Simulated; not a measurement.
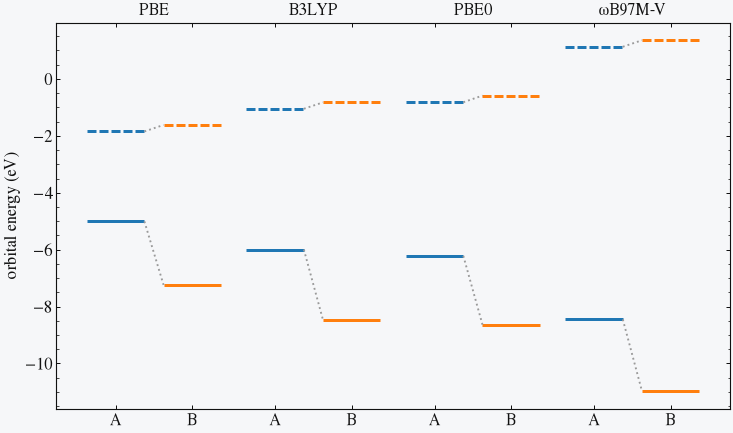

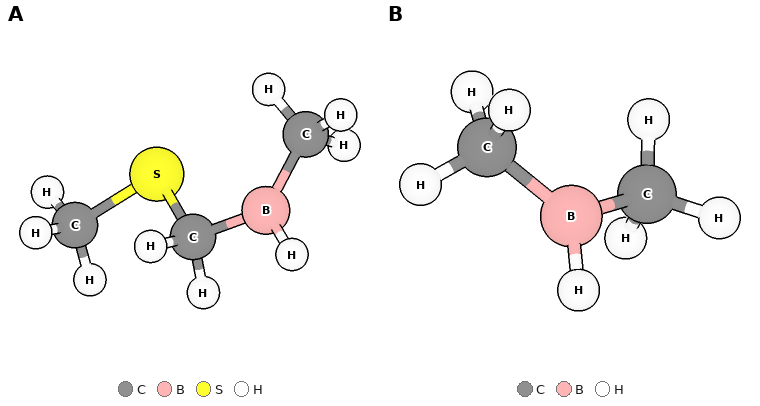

One change: A, C₃H₉BS (SMILES CBCSC), becomes B, C₂H₇B (SMILES CBC). CH₃S (bound through S) on C is replaced by H. HOMO (solid) and LUMO (dashed) computed in def2-TZVPP at PBE0-D4/def2-TZVP geometries, both minima by their frequencies, gas phase. Empty levels above zero depend strongly on the basis.

> What does the change do to HOMO and LUMO?

PBE: the HOMO falls by 2.23 eV, the LUMO rises by 0.23 eV, and the separation goes from 3.16 to 5.62 eV. B3LYP: the HOMO falls by 2.48 eV, the LUMO rises by 0.23 eV, and the separation goes from 4.95 to 7.65 eV. PBE0: the HOMO falls by 2.42 eV, the LUMO rises by 0.23 eV, and the separation goes from 5.40 to 8.05 eV. ωB97M-V: the HOMO falls by 2.52 eV, the LUMO rises by 0.23 eV, and the separation goes from 9.58 to 12.33 eV.

> Do the functionals agree on the effect?

They agree on the direction for both levels; the HOMO shift lies between −2.52 and −2.23 eV and the LUMO shift between 0.23 and 0.23 eV, while the separations themselves differ by up to 6.7 eV between functionals.

Caveats: one conformer of each flexible molecule.
